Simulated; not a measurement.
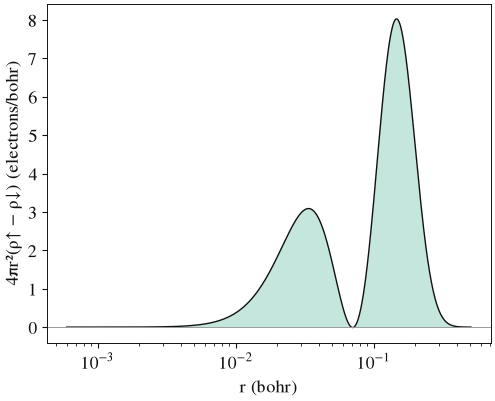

The Po⁷¹⁺ ion; electrons: [Ne] 3s2 3p1 (high spin). Method: scalar-relativistic Kohn-Sham, PBE, spin-polarised, spherical densities, finite nucleus; computed with the in-house radial solver.

The plot shows the radial spin density.

Read the plot.

The curve integrates to 1 unpaired electron, held by 3p (+1). Its largest value, 8.03 electrons/bohr, lies near r = 0.15 bohr. Regions of the opposite sign are negligible.

Time and hardware: the run behind this took 0.11 s on one thread (processor not recorded).
